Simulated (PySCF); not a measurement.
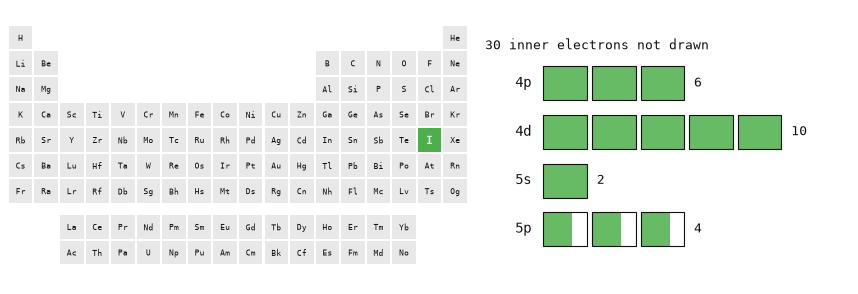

Fig. 1: Left, the place of iodine in the periodic table; right, the outer shells of the nominal configuration: a box for each of the 2l + 1 orbitals, shaded by the share of the shell that is filled, with the electron count at the right.

Run report: I⁺, atomic calculation

System: I⁺, configuration 1s2 2s2 2p6 3s2 3p6 3d10 4s2 4p6 4d10 5s2 5p4, multiplicity 3.
Method: unrestricted PBE, def2-TZVP with ECP28, scalar-relativistic core potential (PySCF).

## Input file
```python
from pyscf import gto, scf, dft, mp, cc
import basis_set_exchange as bse
txt = bse.get_basis("def2-TZVP", elements=["I"], fmt="nwchem", header=False)
cut = txt.index("\nECP")
mol = gto.M(atom="I 0 0 0", charge=1, spin=2, symmetry="D2h",
            basis=gto.basis.parse(txt[:cut]),
            ecp={"I": gto.basis.parse_ecp(txt[cut:])})
mf = dft.UKS(mol, xc="PBE")
mf.irrep_nelec = {'Ag': (4, 4), 'B1g': (1, 1), 'B2g': (1, 1), 'B3g': (1, 1), 'B1u': (2, 1), 'B2u': (2, 2), 'B3u': (2, 1)}
mf.kernel()
```

The script is an equivalent of what the driver set up; the driver computed the properties (radii, ⟨L²⟩, response) afterwards. It also set what the script leaves out: max_cycle = 50, level_shift = 0.5, guess = minao. It held the occupations shell by shell, which the script's counts by irreducible representation don't always enforce.

Launched within a batch (the task file carries these settings):
```bash
OMP_NUM_THREADS=1 python <driver script> TASK.json OUT
```

## Log (extracts)
```
damping factor = 0
level_shift factor = 0.5
DIIS = <class 'pyscf.scf.diis.CDIIS'>
diis_start_cycle = 1
diis_space = 10
diis_damp = 0
SCF conv_tol = 1e-09
SCF conv_tol_grad = None
number electrons alpha = 13  beta = 11
irrep_nelec {'Ag': (4, 4), 'B1g': (1, 1), 'B2g': (1, 1), 'B3g': (1, 1), 'Au': (0, 0), 'B1u': (2, 1), 'B2u': (2, 2), 'B3u': (2, 1)}
XC functionals = PBE
    J. P. Perdew, K. Burke, and M. Ernzerhof.,  Phys. Rev. Lett. 77, 3865 (1996)
    J. P. Perdew, K. Burke, and M. Ernzerhof.,  Phys. Rev. Lett. 78, 1396 (1997)
    J. P. Perdew, K. Burke, and M. Ernzerhof.,  Phys. Rev. Lett. 77, 3865 (1996)
    J. P. Perdew, K. Burke, and M. Ernzerhof.,  Phys. Rev. Lett. 78, 1396 (1997)
alpha HOMO (B1u) = -0.945380143861742  LUMO (Ag) = 0.0674194067401038

WARN: HOMO -0.945380143861742 >= LUMO -0.945380143861765

cycle= 1 E= -296.589624035536  delta_E= -40.8  |g|= 1.76  |ddm|=   13
alpha HOMO (B2u) = -0.396427332485527  LUMO (Ag) = 0.45109518760749
  HOMO = -0.366204981957  LUMO = 0.105515205355  gap/eV = 12.83616
cycle= 2 E= -297.151456733582  delta_E= -0.562  |g|= 0.897  |ddm|= 3.48
alpha HOMO (B2u) = -0.538576352453389  LUMO (Ag) = 0.382184375706641
  HOMO = -0.511537169676  LUMO = -0.00862832333387  gap/eV = 13.68485
cycle= 3 E= -297.273351649867  delta_E= -0.122  |g|= 0.159  |ddm|= 0.655
alpha HOMO (B2u) = -0.563350858241757  LUMO (Ag) = 0.366097577686654
  HOMO = -0.537969202534  LUMO = -0.0314580179442  gap/eV = 13.78287
cycle= 4 E= -297.279201068632  delta_E= -0.00585  |g|= 0.0215  |ddm|= 0.161
alpha HOMO (B2u) = -0.560817772502058  LUMO (Ag) = 0.367581173809341
  HOMO = -0.535974479338  LUMO = -0.0285516917166  gap/eV = 13.80768
cycle= 5 E= -297.27939100746  delta_E= -0.00019  |g|= 0.00468  |ddm|= 0.038
alpha HOMO (B2u) = -0.559302220499572  LUMO (Ag) = 0.368559847573732
  HOMO = -0.534567682927  LUMO = -0.0270335956749  gap/eV = 13.81071
cycle= 6 E= -297.279406312603  delta_E= -1.53e-05  |g|= 0.00178  |ddm|= 0.0107
alpha HOMO (B2u) = -0.559129733538946  LUMO (Ag) = 0.368681904669036
  HOMO = -0.534433801382  LUMO = -0.0268358918086  gap/eV = 13.81244
cycle= 7 E= -297.279409033512  delta_E= -2.72e-06  |g|= 0.000768  |ddm|= 0.00395
alpha HOMO (B2u) = -0.559091618150065  LUMO (Ag) = 0.36870472342269
  HOMO = -0.534389616814  LUMO = -0.0268061761041  gap/eV = 13.81205
cycle= 8 E= -297.279409599625  delta_E= -5.66e-07  |g|= 0.000354  |ddm|= 0.00165
alpha HOMO (B2u) = -0.559087114427505  LUMO (Ag) = 0.368716408232918
  HOMO = -0.534380535819  LUMO = -0.0267962729911  gap/eV = 13.81207
cycle= 9 E= -297.279409727064  delta_E= -1.27e-07  |g|= 0.000171  |ddm|= 0.000739
alpha HOMO (B2u) = -0.559085013035722  LUMO (Ag) = 0.368717685521404
  HOMO = -0.534376713994  LUMO = -0.0267955977142  gap/eV = 13.81199
cycle= 10 E= -297.279409757423  delta_E= -3.04e-08  |g|= 8.43e-05  |ddm|= 0.000349
alpha HOMO (B2u) = -0.559084688448582  LUMO (Ag) = 0.368717880309942
  HOMO = -0.534376296424  LUMO = -0.0267954064022  gap/eV = 13.81198
cycle= 11 E= -297.279409764823  delta_E= -7.4e-09  |g|= 4.16e-05  |ddm|= 0.00017
alpha HOMO (B2u) = -0.559084579704791  LUMO (Ag) = 0.368717968640597
  HOMO = -0.534376333972  LUMO = -0.0267952695821  gap/eV = 13.81198
cycle= 12 E= -297.279409766638  delta_E= -1.82e-09  |g|= 2.06e-05  |ddm|= 8.33e-05
alpha HOMO (B2u) = -0.559084542812855  LUMO (Ag) = 0.368717960917306
  HOMO = -0.534376336009  LUMO = -0.0267952664028  gap/eV = 13.81198
cycle= 13 E= -297.279409767086  delta_E= -4.48e-10  |g|= 1.02e-05  |ddm|= 4.12e-05
converged SCF energy = -297.279409767086  <S^2> = 2.0024174  2S+1 = 3.0016112
```

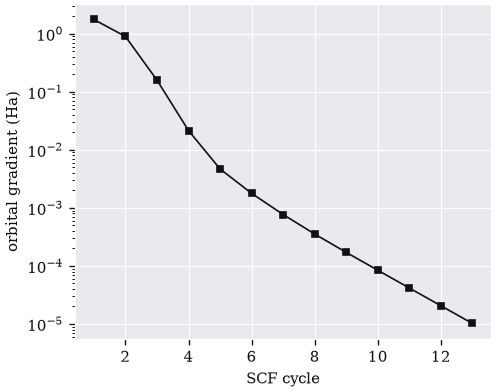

Fig. 2: Convergence: orbital gradient against the SCF cycle. The residual falls at every step. It goes from 1.8 to 1.0×10⁻⁵ in 13 steps.

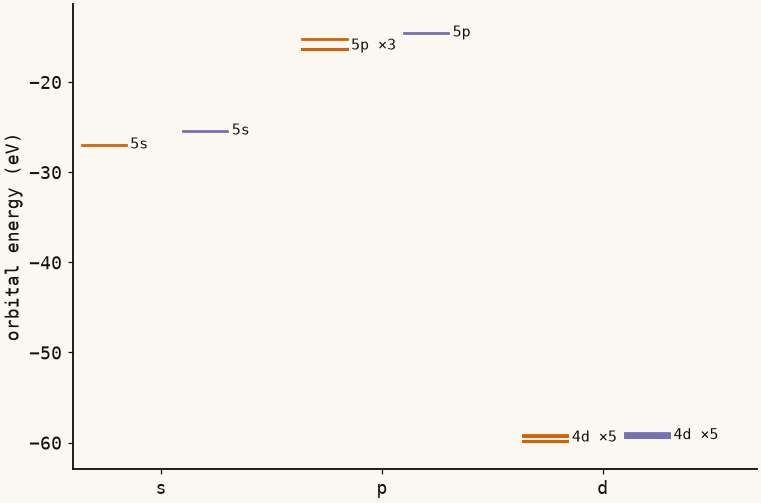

Fig. 3: Orbital energies of the mean field, from the top down to −59.8 eV, by angular momentum, α spin at the left of each column and β at the right; ×n counts the orbitals under one label. The highest filled orbital is 5p β at −14.5 eV, the lowest empty one p β at −0.729 eV.

## Results in brief

- outcome: converged
- total energy (valence electrons, under a core potential): −297.279410 hartree
- ⟨S²⟩: 2.002
- ⟨L²⟩: 2.02
- SCF iterations: 13
- hardware: 1 thread of Arm Neoverse N1, 15 GiB of memory available, shared host
- wall time: 1.3 s

## Notes

Limits: level shift left on, which raises the virtual orbital energies.
